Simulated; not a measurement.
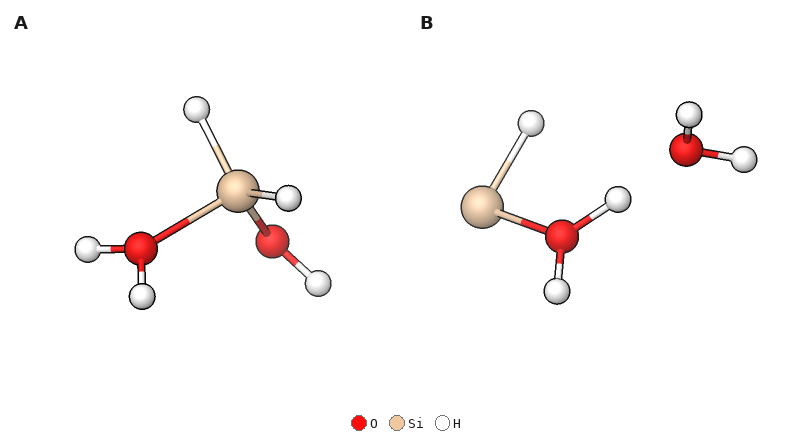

2 stationary structures of one formula. The species has charge +1 and is a spin singlet. Geometries: PBE0-D4/def2-TZVP. Electronic energies: RHF-CCSD(T) (frozen core)/def2-TZVPP, without zero-point energy. No frequency run is at hand to confirm each as a minimum. Each is one conformer, not always the lowest.

### Which is lowest in energy, and by how much?

A is lowest; B lies 190.0 kJ/mol above it (Cs).

Cost: of two timed runs behind this (CCSD(T)/def2-TZVPP), the shorter took 24 s of wall time and the longer 30 s, on 2 threads of Intel Xeon Platinum 8259CL. Shared hosts; development build.
